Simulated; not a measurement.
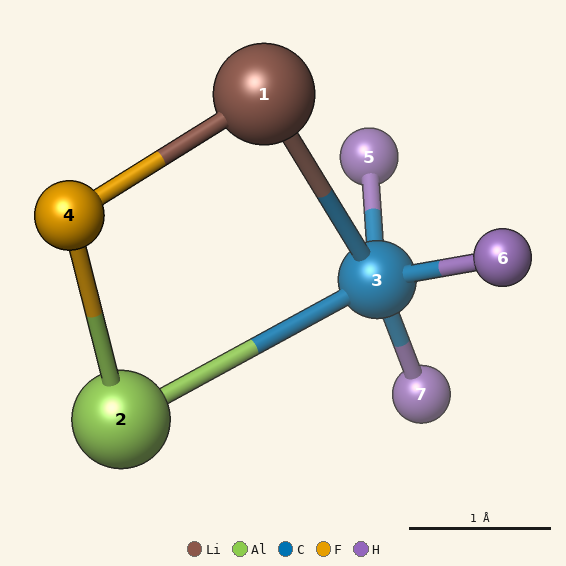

Orthographic view. Depth is shown by fading: the farther an atom, the more it takes the colour of the background. Computed geometry: PBE0-D4/def2-TZVP optimisation. No frequency run is at hand to confirm it as a minimum.

Give the geometry as a Z-matrix, atoms in numerical order, with these reference atoms: 2 to 1; 3 to 1, 2; 4 to 1, 3, 2; 5 to 3, 1, 4; 6 to 3, 5, 1; 7 to 3, 5, 6.

```
Li 
Al   1   2.584
C    1   2.018   2    55.5
F    1   1.704   3   100.6   2     0.0
H    3   1.109   1    82.2   4   125.2
H    3   1.109   5   106.8   1   -78.6
H    3   1.093   5   103.2   6  -108.3
```

Cost: the PBE0-D4/def2-TZVP run behind this (7 atoms in its input) took 16 s of wall time on 2 threads of Arm Neoverse V2. The host was shared with other jobs. The program was a development build.
